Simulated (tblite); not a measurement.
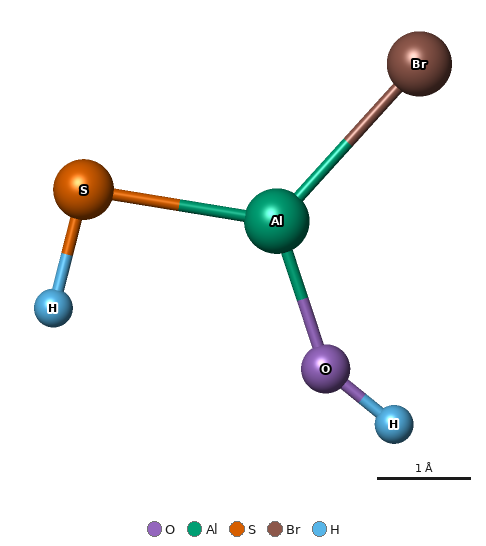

**Figure 1.** The structure (ball-and-stick view, seen on its broad side). Sticks mark near contacts.

**Frequency calculation, with input and output: AlH2SBrO**

System: AlH2SBrO.
Method: GFN1-xTB, R-SCC (tblite 0.8.0).

The geometry was optimised with GFN1-xTB.

The input (calc.py):
```python
import json
import numpy as np
from tblite.interface import Calculator
from tblite.interface import symbols_to_numbers
from ase.data import atomic_masses

symbols = list(map(str, np.loadtxt("molecule.xyz", skiprows=2, usecols=0, dtype=str, ndmin=1)))
numbers = np.array(symbols_to_numbers(symbols))
positions = np.loadtxt("molecule.xyz", skiprows=2, usecols=(1, 2, 3), ndmin=2) / 0.529177210903

xtb = Calculator("GFN1-xTB", numbers, positions, charge=0, uhf=0)
xtb.set("verbosity", 0)
xtb.set("accuracy", 0.01)
wfn = xtb.singlepoint()
h = 0.005  # bohr
n = positions.size
H, D = np.zeros((n, n)), np.zeros((n, 3))
for a in range(n):
    g, d = [], []
    for sign in (1, -1):
        x = positions.ravel().copy()
        x[a] += sign * h
        xtb.update(x.reshape(-1, 3))
        y = xtb.singlepoint()
        g.append(y.get('gradient').ravel())
        d.append(y.get('dipole'))
    H[a], D[a] = (g[0] - g[1]) / (2 * h), (d[0] - d[1]) / (2 * h)
mass = np.repeat(atomic_masses[numbers], 3)
H = (H + H.T) / 2 / np.sqrt(np.outer(mass, mass))
# project out translations and rotations
com = positions - atomic_masses[numbers] @ positions / atomic_masses[numbers].sum()
T = [np.tile(v, len(numbers)) for v in np.eye(3)] + [np.cross(com, v).ravel() for v in np.eye(3)]
U, sv, _ = np.linalg.svd((np.array(T) * np.sqrt(mass)).T)
Q = U[:, (sv > 1e-3 * sv.max()).sum():]
w, V = np.linalg.eigh(Q.T @ H @ Q)
freq = np.sign(w) * np.sqrt(np.abs(w)) * 5140.487
inten = (((Q @ V).T / np.sqrt(mass)) @ D) ** 2
inten = inten.sum(axis=1) * 974.88
print(f"E = {wfn.get('energy'):.8f} Eh, max gradient {np.abs(wfn.get('gradient')).max():.2e} Eh/bohr")
print("mode   frequency/cm^-1   IR/(km/mol)")
for i, (v, s) in enumerate(zip(freq, inten), 1):
    print(f"{i:4d} {v:14.2f} {s:14.3f}")
zpe = freq[freq > 0].sum() / 2 / 219474.63
print(f"imaginary modes: {(freq < -10).sum()}, zero-point energy {zpe:.6f} Eh = {zpe * 2625.4996:.4f} kJ/mol")
out = {k: np.asarray(wfn.get(k)).tolist() for k in ("energy", "gradient", "charges", "dipole", "orbital-energies", "orbital-occupations")}
out.update(symbols=symbols, positions=(positions * 0.529177210903).tolist(), frequencies=freq.tolist(), intensities=inten.tolist(), zpe=zpe)
json.dump(out, open("results.json", "w"))
```

File molecule.xyz:
```
6

O      0.353558     1.164068    -0.604256
Al    -0.415393    -0.243380    -0.088059
S      0.568702    -1.421853     1.366181
Br    -2.455962    -0.806489    -0.969472
H      0.327894     1.934179    -1.165949
H      1.621202    -0.626535     1.461545
```

Hardware: 1 thread of Intel Xeon @ 2.50GHz (Skylake/Cascade Lake), 189 GiB of memory available, shared host.

Command:
```bash
python calc.py
```

What the program printed:
```
E = -14.83200998 Eh, max gradient 1.74e-05 Eh/bohr
mode   frequency/cm^-1   IR/(km/mol)
   1         106.45          7.398
   2         146.14         60.241
   3         168.60         12.430
   4         233.42         48.909
   5         341.86        171.518
   6         367.08         64.010
   7         387.62        255.265
   8         596.87         60.849
   9         614.14        163.244
  10         758.13        243.118
  11        2607.72        175.151
  12        3750.38         44.108
imaginary modes: 0, zero-point energy 0.022960 Eh = 60.2824 kJ/mol
```

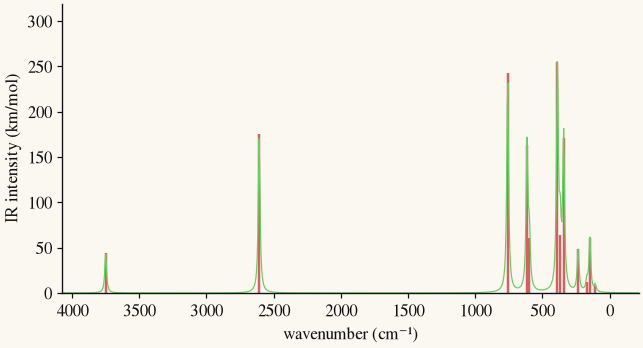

**Figure 2.** Harmonic infrared spectrum, unscaled: sticks (degenerate modes added up, dark ones marked on the axis) with a Lorentzian envelope of 16 cm⁻¹ full width, scaled to the tallest stick. 12 modes from 106 to 3750 cm⁻¹, none imaginary. The strongest line is at 388 cm⁻¹ (255 km/mol). All modes, in cm⁻¹ (km/mol): 106 (7.4), 146 (60), 169 (12.4), 233 (49), 342 (172), 367 (64), 388 (255), 597 (61), 614 (163), 758 (243), 2608 (175), 3750 (44).

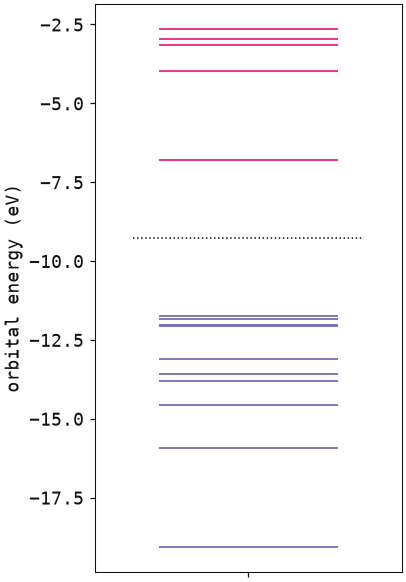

**Figure 3.** Orbital energies near the frontier; the dotted line parts filled from empty levels, and levels within 0.02 eV of each other stand side by side. Highest filled −11.76 eV, lowest empty −6.81 eV, 4.95 eV apart.

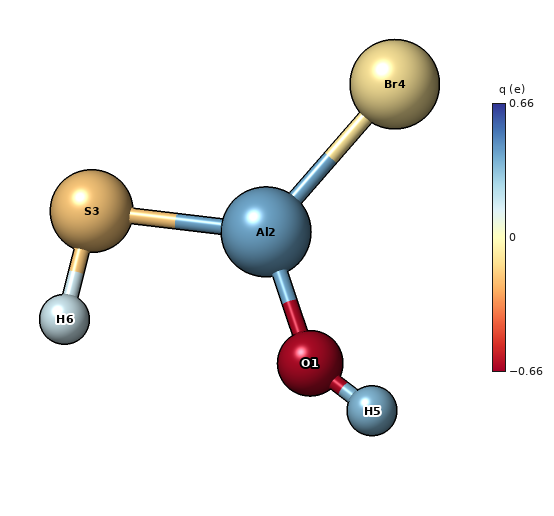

**Figure 4.** Mulliken charges, as the colour of each atom (ball-and-stick view, seen at a tilt; atoms are numbered from 1 in the order of the input). By element: O −0.63, Al +0.40, S −0.19, Br −0.10 and H +0.17 to +0.35 e.

Key numbers:

| quantity | value |
| --- | --- |
| outcome | converged |
| total energy | −14.832010 hartree |
| basis functions | 35 |
| largest force | 0.001 eV/Å |
| HOMO | −11.76 eV |
| LUMO | −6.81 eV |
| zero-point energy | 0.022960 hartree |
| dipole moment | 2.84 D |
| wavenumbers, lowest and highest | 106 and 3750 cm⁻¹ |
| wall time | 0.78 s |
| peak memory | 0.067 GiB |
